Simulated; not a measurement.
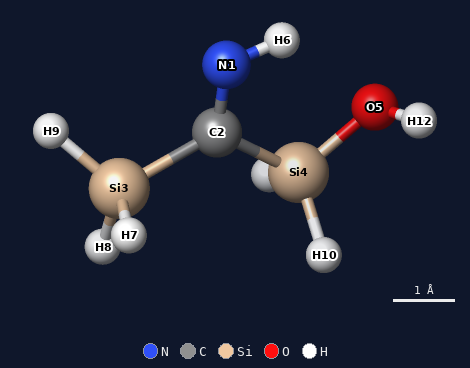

**Figure 1.** The starting structure (ball-and-stick view, seen at a tilt; atoms are numbered from 1 in the order of the input). Bond lengths as drawn: C–N 1.29 Å, C–Si 1.91 Å, H–N 1.04 Å, H–O 0.96 Å, H–Si 1.49 to 1.50 Å and O–Si 1.67 Å.

# Nudged elastic band, with input and output: CH$_{7}$NOSi$_{2}$

CH$_{7}$NOSi$_{2}$, computed with RKS r2SCAN/def2-SVP.

It belongs to a series of runs on one base structure; here: band between the two ends. Figures and captions count atoms from 1; the log counts them from 0 in places.

### Log
```
Engine: dft, x86_64-unknown-linux-gnu
Functional definition: r2SCAN
  parameter k0 = 0.174
  parameter k1 = 0.065
  parameter a1 = 4.9479
  exchange = r2scan_x(k0 = k0, k1 = k1, a1 = a1)
  correlation = r2scan_c
1271 factors; their error is unknown
mean field evaluation 1: about -20422.9226 eV, gradient 6.2e1 eV
mean field evaluation 2: about -20396.5447 eV, gradient 1.2e2 eV
mean field evaluation 4: about -20430.3293 eV, gradient 1.5e1 eV
mean field evaluation 8: about -20430.8240 eV, gradient 2.0e-1 eV
mean field evaluation 16: about -20430.7280 eV, gradient 9.8e-5 eV
mean field -20430.72798837 eV, -750.8154051277 hartree, gradient 1.8e-5 eV, S^2 0.000000; 0 other end points of the search recorded, 0 dependent functions left out
the calculation of the forces begins
reference -20430.72799955 eV, -750.8154055386 hartree; 28, 28 occupied and 85, 85 virtual orbitals, 1271 factors
1271 factors; their error is unknown
mean field evaluation 32: about -20430.7404 eV, gradient 2.3e-3 eV
mean field -20430.74037057 eV, -750.8158601651 hartree, gradient 4.1e-6 eV, S^2 0.000000; 0 other end points of the search recorded, 0 dependent functions left out
[... from here on the field's lines of each further geometry are left out, up to the last ...]
NEB iter   1: max|band force component| = 6.410e1 eV/Å  barrier→ = 9.3418 eV  barrier← = 9.3542 eV  Δτ_max = 0.2000 Å  (197 SCF iters)
NEB iter   2: max|band force component| = 4.815e1 eV/Å  barrier→ = 6.2806 eV  barrier← = 6.2930 eV  Δτ_max = 0.2000 Å  (161 SCF iters)
NEB iter   3: max|band force component| = 1.301e1 eV/Å  barrier→ = 1.3910 eV  barrier← = 1.4034 eV  Δτ_max = 0.1976 Å  (166 SCF iters)
NEB iter   4: max|band force component| = 6.700e0 eV/Å  barrier→ = 0.6030 eV  barrier← = 0.6154 eV  Δτ_max = 0.2000 Å  (155 SCF iters)
NEB iter   5: max|band force component| = 1.973e0 eV/Å  barrier→ = 0.6853 eV  barrier← = 0.6977 eV  Δτ_max = 0.1228 Å  (159 SCF iters)
NEB iter   6: max|band force component| = 8.158e-1 eV/Å  barrier→ = 0.3345 eV  barrier← = 0.3469 eV  Δτ_max = 0.1777 Å  (148 SCF iters)
NEB iter   7: max|band force component| = 8.622e-1 eV/Å  barrier→ = 0.2434 eV  barrier← = 0.2558 eV  Δτ_max = 0.0900 Å  (151 SCF iters)
NEB iter   8: max|band force component| = 1.267e0 eV/Å  barrier→ = 0.2377 eV  barrier← = 0.2501 eV  Δτ_max = 0.0454 Å  (152 SCF iters)
NEB iter   9: max|band force component| = 1.052e0 eV/Å  barrier→ = 0.1941 eV  barrier← = 0.2065 eV  Δτ_max = 0.0454 Å  (152 SCF iters)
NEB iter  10: max|band force component| = 6.053e-1 eV/Å  barrier→ = 0.1663 eV  barrier← = 0.1786 eV  Δτ_max = 0.0924 Å  (153 SCF iters)
NEB iter  11: max|band force component| = 5.118e-1 eV/Å  barrier→ = 0.0977 eV  barrier← = 0.1101 eV  Δτ_max = 0.0922 Å  (152 SCF iters)
NEB iter  12: max|band force component| = 3.676e-1 eV/Å  barrier→ = 0.0457 eV  barrier← = 0.0581 eV  CI = image 4  Δτ_max = 0.0907 Å  (154 SCF iters)
NEB iter  13: max|band force component| = 2.481e-1 eV/Å  barrier→ = 0.0271 eV  barrier← = 0.0395 eV  CI = image 4  Δτ_max = 0.0770 Å  (153 SCF iters)
NEB iter  14: max|band force component| = 2.138e-1 eV/Å  barrier→ = 0.0092 eV  barrier← = 0.0216 eV  CI = image 4  Δτ_max = 0.0607 Å  (154 SCF iters)
NEB iter  15: max|band force component| = 2.098e-1 eV/Å  barrier→ = 0.0029 eV  barrier← = 0.0153 eV  CI = image 3  Δτ_max = 0.0515 Å  (158 SCF iters)
NEB iter  16: max|band force component| = 6.885e-2 eV/Å  barrier→ = 0.0024 eV  barrier← = 0.0148 eV  CI = image 3  Δτ_max = 0.0328 Å  (156 SCF iters)
NEB iter  17: max|band force component| = 3.976e-2 eV/Å  barrier→ = 0.0023 eV  barrier← = 0.0147 eV  CI = image 3  Δτ_max = 0.0154 Å  (151 SCF iters)
the calculation of the forces begins
reference -20430.73825623 eV, -750.8157824646 hartree; 28, 28 occupied and 85, 85 virtual orbitals, 1271 factors
1271 factors; their error is unknown
mean field -20430.72576397 eV, -750.8153233825 hartree, gradient 2.1e-5 eV, S^2 0.000000; 1 other end points of the search recorded, 0 dependent functions left out
the calculation of the forces begins
reference -20430.72577514 eV, -750.8153237930 hartree; 28, 28 occupied and 85, 85 virtual orbitals, 1271 factors
NEB iter  18: max|band force component| = 2.508e-2 eV/Å  barrier→ = 0.0022 eV  barrier← = 0.0146 eV  CI = image 3  Δτ_max = 0.0000 Å  (305 SCF iters)
```

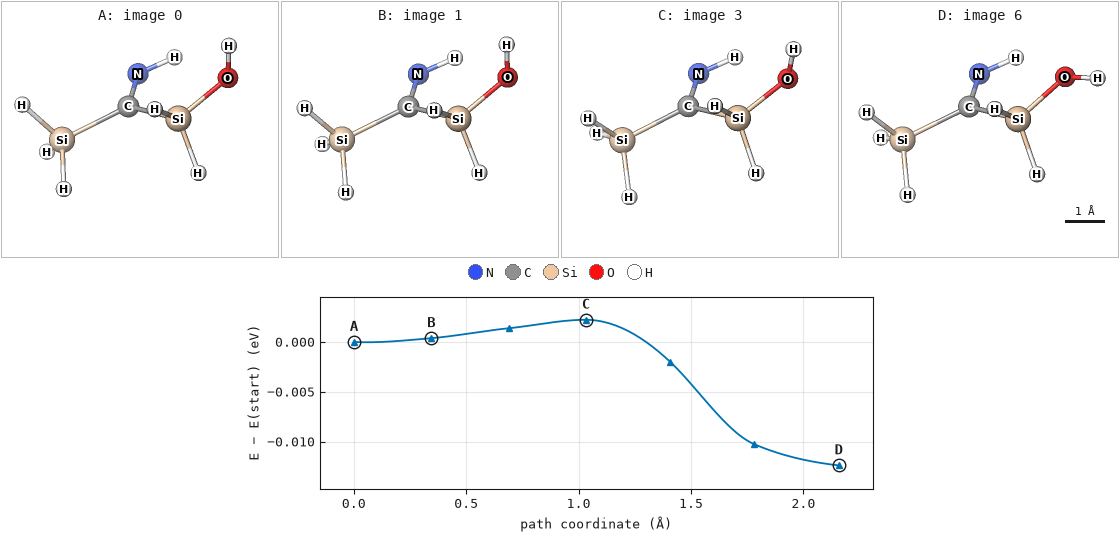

**Figure 2.** Images of the last band (counted from 0; ball-and-stick, seen at a tilt) above the energy along the path; the line is a cubic interpolation that uses the forces. The highest image is number 3, 0.002 eV above the start and 0.015 eV above the end (the climbing image); the end lies 0.012 eV below the start. The path is 2.16 Å long. The band converged in 18 iterations.

```
Total energy: -20430.72577514 eV, -750.8153237930 hartree
Atom 0 at    -1.002529     1.009389     1.043693 Å, force    -0.007790     0.012508     0.000498 eV/Å
Atom 1 at    -0.237142     0.121072     0.507186 Å, force     0.003460    -0.002065    -0.006362 eV/Å
Atom 2 at     0.671639    -1.068042     1.684818 Å, force     0.002327     0.003341     0.002782 eV/Å
Atom 3 at    -0.042954     0.059290    -1.389966 Å, force    -0.005910    -0.004683     0.001901 eV/Å
Atom 4 at    -0.985972     1.311932    -1.972946 Å, force     0.003700     0.001160     0.000206 eV/Å
Atom 5 at    -1.423773     1.600741     0.302976 Å, force     0.004322    -0.005988     0.004197 eV/Å
Atom 6 at     2.124003    -0.706390     1.706576 Å, force    -0.003037    -0.001852     0.001013 eV/Å
Atom 7 at     0.569159    -2.464697     1.156574 Å, force     0.002819    -0.002669    -0.000623 eV/Å
Atom 8 at     0.102749    -0.987092     3.058453 Å, force    -0.000553    -0.002247    -0.001074 eV/Å
Atom 9 at     1.390361     0.230404    -1.785737 Å, force     0.003948     0.000010    -0.001419 eV/Å
Atom 10 at    -0.556101    -1.233588    -1.924492 Å, force     0.000176     0.001300     0.000447 eV/Å
Atom 11 at    -0.532240     2.071780    -2.353237 Å, force    -0.003463     0.001185    -0.001568 eV/Å
Dipole moment:     0.250319     0.161804    -0.421677 e Å
this run last wrote the band of iteration 18 to [file]
```

### The last band as extended XYZ (Å, eV, eV/Å)
```
12
Properties=species:S:1:pos:R:3:forces:R:3 image=0 energy=-20430.72799
N    -0.8804    1.0995    1.0448    0.0056  -0.0024  -0.0080
C    -0.2085    0.1469    0.4936   -0.0077  -0.0050   0.0120
Si    0.6945   -1.0405    1.6818    0.0093  -0.0023   0.0089
Si   -0.1302   -0.0062   -1.4043    0.0066   0.0000  -0.0040
O    -0.9674    1.3058   -2.0170   -0.0011   0.0038  -0.0002
H    -1.3103    1.6947    0.3126   -0.0015   0.0010   0.0012
H     2.0025   -0.4303    2.0738   -0.0139  -0.0076  -0.0032
H     0.9817   -2.3304    0.9765   -0.0034   0.0114   0.0056
H    -0.1289   -1.2971    2.8976    0.0087   0.0023  -0.0136
H     1.2930   -0.0172   -1.8696   -0.0023  -0.0005  -0.0005
H    -0.8173   -1.2485   -1.8539    0.0005   0.0015   0.0017
H    -0.4514    2.0680   -2.3021   -0.0009  -0.0023   0.0002
12
Properties=species:S:1:pos:R:3:forces:R:3 image=1 energy=-20430.72761
N    -0.9571    1.0519    1.0327   -0.0008   0.0025   0.0012
C    -0.2346    0.1307    0.4919    0.0017  -0.0013  -0.0026
Si    0.6914   -1.0365    1.6802   -0.0016  -0.0019   0.0005
Si   -0.1020    0.0039   -1.4067   -0.0014  -0.0004   0.0006
O    -0.9389    1.3111   -2.0305   -0.0040  -0.0105   0.0048
H    -1.3895    1.6371    0.2938    0.0006  -0.0002   0.0000
H     2.0609   -0.4866    1.9227    0.0002   0.0006   0.0009
H     0.8503   -2.3783    1.0355    0.0011   0.0006  -0.0001
H    -0.0395   -1.1681    2.9712   -0.0002  -0.0004  -0.0005
H     1.3336    0.0116   -1.8314    0.0000   0.0001  -0.0002
H    -0.7666   -1.2363   -1.8929   -0.0002   0.0000   0.0001
H    -0.4307    2.1043   -2.2328    0.0046   0.0109  -0.0047
12
Properties=species:S:1:pos:R:3:forces:R:3 image=2 energy=-20430.72661
N    -1.0088    1.0140    1.0250    0.0065  -0.0004   0.0032
C    -0.2454    0.1210    0.4926   -0.0009   0.0001  -0.0007
Si    0.6816   -1.0435    1.6821    0.0023  -0.0083  -0.0015
Si   -0.0671    0.0261   -1.4053    0.0039  -0.0086  -0.0022
O    -0.9367    1.3116   -2.0289    0.0052   0.0109   0.0045
H    -1.4390    1.5944    0.2812   -0.0034   0.0012  -0.0032
H     2.1041   -0.5920    1.7876   -0.0009   0.0074   0.0012
H     0.6966   -2.4276    1.1116   -0.0026   0.0025  -0.0027
H     0.0440   -1.0440    3.0277   -0.0020   0.0012  -0.0004
H     1.3756    0.0912   -1.8006   -0.0028   0.0001   0.0022
H    -0.6767   -1.2293   -1.9231   -0.0005  -0.0032   0.0011
H    -0.4510    2.1229   -2.2160   -0.0050  -0.0029  -0.0013
12
Properties=species:S:1:pos:R:3:forces:R:3 image=3 energy=-20430.72576
N    -1.0025    1.0094    1.0437   -0.0078   0.0125   0.0005
C    -0.2371    0.1211    0.5072    0.0035  -0.0021  -0.0064
Si    0.6716   -1.0680    1.6848    0.0023   0.0033   0.0028
Si   -0.0430    0.0593   -1.3900   -0.0059  -0.0047   0.0019
O    -0.9860    1.3119   -1.9729    0.0037   0.0012   0.0002
H    -1.4238    1.6007    0.3030    0.0043  -0.0060   0.0042
H     2.1240   -0.7064    1.7066   -0.0030  -0.0019   0.0010
H     0.5692   -2.4647    1.1566    0.0028  -0.0027  -0.0006
H     0.1027   -0.9871    3.0585   -0.0006  -0.0022  -0.0011
H     1.3904    0.2304   -1.7857    0.0039   0.0000  -0.0014
H    -0.5561   -1.2336   -1.9245    0.0002   0.0013   0.0004
H    -0.5322    2.0718   -2.3532   -0.0035   0.0012  -0.0016
12
Properties=species:S:1:pos:R:3:forces:R:3 image=4 energy=-20430.72997
N    -0.9715    1.0195    1.0713   -0.0134   0.0129   0.0094
C    -0.2232    0.1244    0.5237    0.0068   0.0022  -0.0240
Si    0.6583   -1.0944    1.6902    0.0090  -0.0151  -0.0007
Si   -0.0161    0.0997   -1.3721    0.0124  -0.0013   0.0259
O    -0.9887    1.3653   -1.8666   -0.0167   0.0026   0.0140
H    -1.3748    1.6350    0.3416    0.0024   0.0033   0.0056
H     2.1200   -0.7717    1.7056   -0.0015   0.0001   0.0019
H     0.5192   -2.4883    1.1626   -0.0020   0.0014  -0.0017
H     0.0977   -0.9984    3.0660   -0.0011  -0.0036   0.0014
H     1.4093    0.3222   -1.7717    0.0034   0.0004   0.0022
H    -0.4728   -1.2039   -1.9388   -0.0011  -0.0011  -0.0031
H    -0.6801    1.9354   -2.5779    0.0019  -0.0019  -0.0308
12
Properties=species:S:1:pos:R:3:forces:R:3 image=5 energy=-20430.73825
N    -0.9530    1.0406    1.0922   -0.0080  -0.0019   0.0047
C    -0.2079    0.1478    0.5365   -0.0078   0.0030  -0.0123
Si    0.6514   -1.1007    1.6895    0.0104   0.0045   0.0039
Si    0.0220    0.1361   -1.3540    0.0002  -0.0099   0.0101
O    -0.8879    1.4590   -1.8121    0.0011   0.0115  -0.0031
H    -1.3479    1.6727    0.3733    0.0088   0.0051   0.0017
H     2.1151   -0.7912    1.7295    0.0016  -0.0021   0.0019
H     0.5059   -2.4823    1.1315   -0.0019   0.0014  -0.0025
H     0.0741   -1.0274    3.0598   -0.0030  -0.0048  -0.0007
H     1.4634    0.2829   -1.7285    0.0035  -0.0003   0.0000
H    -0.4867   -1.1372   -1.9519    0.0024  -0.0004  -0.0016
H    -0.8713    1.7445   -2.7318   -0.0073  -0.0060  -0.0020
12
Properties=species:S:1:pos:R:3:forces:R:3 image=6 energy=-20430.74037
N    -0.9207    1.0689    1.0934    0.0046   0.0002  -0.0106
C    -0.1963    0.1605    0.5357    0.0007   0.0023   0.0039
Si    0.6524   -1.0923    1.6930   -0.0004  -0.0071  -0.0017
Si    0.0238    0.1308   -1.3547   -0.0032  -0.0012   0.0021
O    -0.8121    1.5015   -1.8145   -0.0016  -0.0003  -0.0037
H    -1.3053    1.7076    0.3746   -0.0010   0.0013   0.0053
H     2.0790   -0.6858    1.8863   -0.0007   0.0034   0.0006
H     0.6560   -2.4434    1.0472    0.0022   0.0019   0.0008
H    -0.0460   -1.1475    3.0069   -0.0008  -0.0014  -0.0013
H     1.4711    0.1878   -1.7303   -0.0024  -0.0021   0.0029
H    -0.5632   -1.1095   -1.9521    0.0015   0.0011   0.0018
H    -0.9615    1.6663   -2.7517    0.0009   0.0019   0.0000
```

The run was set up as follows.

### The input
```yaml
crystal:
  periodic: [false, false, false]
  atoms:
    - { symbol: "N", position_ang: [-0.880394, 1.099534, 1.044828] }
    - { symbol: C, position_ang: [-0.208512, 0.14693, 0.493623] }
    - { symbol: Si, position_ang: [0.694477, -1.040489, 1.68176] }
    - { symbol: Si, position_ang: [-0.130184, -0.006172, -1.404267] }
    - { symbol: O, position_ang: [-0.967409, 1.30577, -2.016969] }
    - { symbol: H, position_ang: [-1.310329, 1.694665, 0.312619] }
    - { symbol: H, position_ang: [2.002516, -0.430331, 2.073803] }
    - { symbol: H, position_ang: [0.981694, -2.330376, 0.976539] }
    - { symbol: H, position_ang: [-0.128866, -1.297109, 2.897602] }
    - { symbol: H, position_ang: [1.292954, -0.017203, -1.869618] }
    - { symbol: H, position_ang: [-0.817302, -1.248463, -1.853912] }
    - { symbol: H, position_ang: [-0.451445, 2.068043, -2.30211] }
basis:
  gaussian: { orbitals: def2-SVP }
hamiltonian:
  xc: r2scan
neb:
  order_check: false
  images: 5
  f_tol: 0.03
  max_iterations: 60
  final_atoms:
    - { symbol: "N", position_ang: [-0.92065568, 1.06894092, 1.09339316] }
    - { symbol: C, position_ang: [-0.19631967, 0.16054186, 0.53567744] }
    - { symbol: Si, position_ang: [0.65237642, -1.09234145, 1.69298456] }
    - { symbol: Si, position_ang: [0.02382458, 0.13080403, -1.35465425] }
    - { symbol: O, position_ang: [-0.81211893, 1.50147072, -1.81448095] }
    - { symbol: H, position_ang: [-1.30534166, 1.70760015, 0.37459001] }
    - { symbol: H, position_ang: [2.07895361, -0.6858104, 1.88634794] }
    - { symbol: H, position_ang: [0.65604176, -2.4434452, 1.04720306] }
    - { symbol: H, position_ang: [-0.04597954, -1.14753876, 3.00689924] }
    - { symbol: H, position_ang: [1.47108838, 0.1878135, -1.73031886] }
    - { symbol: H, position_ang: [-0.56319185, -1.10954909, -1.95207115] }
    - { symbol: H, position_ang: [-0.96147743, 1.66631272, -2.75167219] }
  initial_path:
    images:
      - { positions_ang: [[-0.880394, 1.099534, 1.044828], [-0.208512, 0.14693, 0.493623], [0.694477, -1.040489, 1.68176], [-0.130184, -0.006172, -1.404267], [-0.967409, 1.30577, -2.016969], [-1.310329, 1.694665, 0.312619], [2.002516, -0.430331, 2.073803], [0.981694, -2.330376, 0.976539], [-0.128866, -1.297109, 2.897602], [1.292954, -0.017203, -1.869618], [-0.817302, -1.248463, -1.853912], [-0.451445, 2.068043, -2.30211]] }
      - { positions_ang: [[-0.94338041, 1.08309528, 1.02351084], [-0.24376415, 0.16565711, 0.48752225], [0.66098043, -1.02569617, 1.63398647], [-0.05137624, -0.00051109, -1.3889261], [-0.85826374, 1.28233526, -2.09830464], [-1.39128968, 1.68795884, 0.28174151], [2.04126539, -0.54005753, 1.86939125], [0.79769287, -2.34902316, 1.0208054], [-0.00021289, -1.16309569, 2.94257955], [1.35840455, 0.002727, -1.78185768], [-0.71897109, -1.2570978, -1.8518637], [-0.57388505, 2.05850695, -2.10468714]] }
      - { positions_ang: [[-1.00636681, 1.06665657, 1.00219368], [-0.2790163, 0.18438421, 0.4814215], [0.62748387, -1.01090335, 1.58621294], [0.02743153, 0.00514982, -1.37358521], [-0.74911849, 1.25890053, -2.17964029], [-1.47225036, 1.68125268, 0.25086402], [2.08001479, -0.64978407, 1.6649795], [0.61369174, -2.36767033, 1.0650718], [0.12844022, -1.02908238, 2.9875571], [1.42385509, 0.02265701, -1.69409736], [-0.62064018, -1.2657326, -1.84981541], [-0.6963251, 2.04897091, -1.90726428]] }
      - { positions_ang: [[-1.06935322, 1.05021785, 0.98087653], [-0.31426845, 0.20311132, 0.47532074], [0.5939873, -0.99611052, 1.53843941], [0.10623929, 0.01081073, -1.35824431], [-0.63997323, 1.23546579, -2.26097593], [-1.55321104, 1.67454652, 0.21998653], [2.11876418, -0.7595106, 1.46056775], [0.42969061, -2.38631749, 1.1093382], [0.25709333, -0.89506907, 3.03253464], [1.48930564, 0.04258701, -1.60633703], [-0.52230927, -1.27436741, -1.84776711], [-0.81876515, 2.03943486, -1.70984142]] }
      - { positions_ang: [[-1.01978737, 1.05645888, 1.01838207], [-0.27495219, 0.1889215, 0.49543964], [0.61345034, -1.0281875, 1.58995446], [0.07876772, 0.0508085, -1.35704762], [-0.69735513, 1.3241341, -2.11214427], [-1.47058791, 1.6855644, 0.27152103], [2.10549399, -0.73494387, 1.60249448], [0.50514099, -2.40536006, 1.08862649], [0.15606904, -0.97922563, 3.02398951], [1.48323322, 0.09099584, -1.64766431], [-0.5359368, -1.21942797, -1.88253512], [-0.86633591, 1.91506081, -2.05711834]] }
      - { positions_ang: [[-0.97022152, 1.0626999, 1.05588762], [-0.23563593, 0.17473168, 0.51555854], [0.63291338, -1.06026447, 1.64146951], [0.05129615, 0.09080626, -1.35585094], [-0.75473703, 1.41280241, -1.96331261], [-1.38796478, 1.69658227, 0.32305552], [2.0922238, -0.71037713, 1.74442121], [0.58059138, -2.42440263, 1.06791477], [0.05504475, -1.06338219, 3.01544437], [1.4771608, 0.13940467, -1.68899159], [-0.54956432, -1.16448853, -1.91730314], [-0.91390667, 1.79068677, -2.40439527]] }
      - { positions_ang: [[-0.92065568, 1.06894092, 1.09339316], [-0.19631967, 0.16054186, 0.53567744], [0.65237642, -1.09234145, 1.69298456], [0.02382458, 0.13080403, -1.35465425], [-0.81211893, 1.50147072, -1.81448095], [-1.30534166, 1.70760015, 0.37459001], [2.07895361, -0.6858104, 1.88634794], [0.65604176, -2.4434452, 1.04720306], [-0.04597954, -1.14753876, 3.00689924], [1.47108838, 0.1878135, -1.73031886], [-0.56319185, -1.10954909, -1.95207115], [-0.96147743, 1.66631272, -2.75167219]] }
```

Launch command:
```bash
dft run input.yaml --threads 2 --pin off --max-ram 3072MiB --backend cpu --events-out ev --progress --plain --runs-dir out
```

### Key numbers

```json
{"quantity": "outcome", "value": "converged"}
{"quantity": "barrier, forward", "value": "0.002 eV"}
{"quantity": "barrier, backward", "value": "0.015 eV"}
{"quantity": "hardware", "value": "2 threads of Intel Xeon (Sapphire Rapids), 16 GiB of memory available, shared host"}
{"quantity": "wall time", "value": "3.8 min (CPU time 7.5 min)"}
{"quantity": "peak memory", "value": "0.19 GiB"}
```

### Remarks

The order of the saddle point was not checked.
